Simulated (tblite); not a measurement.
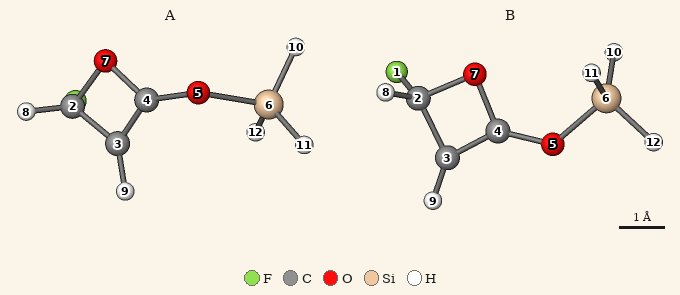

Two geometries of C3H5FO2Si, drawn at one scale. One is the start of a relaxation, the other its converged end. A ball-and-stick model, seen at a tilt.

The calculation used tblite, GFN2-xTB geometry optimisation, gas phase. 

Which of the two is the end point?

Structure B is the relaxed one. Over 136 geometry steps the energy falls by 29.9 kcal/mol. The atom that moves furthest after the best rigid fit is H11 (2.08 Å). Largest moves by element: H 2.08 Å, O 1.68 Å, F 0.99 Å, C 0.96 Å, Si 0.15 Å. Near-neighbour distances that change, for instance: C4–O5 1.414 → 1.294 Å, O5–Si6 1.762 → 1.660 Å, C2–C3 1.438 → 1.504 Å, F1–C2 1.401 → 1.352 Å. Bond angles that change, for instance: O5–C4–O7 133.3° → 123.2°, C2–C3–C4 94.6° → 86.5°, C3–C4–O7 89.5° → 97.5°. Among other motions, torsion angles change about O5–Si6 by about 165°, C4–O5 by about 110°. The run took 0.72 s on 1 thread of Arm Neoverse V1, with other jobs on the host.
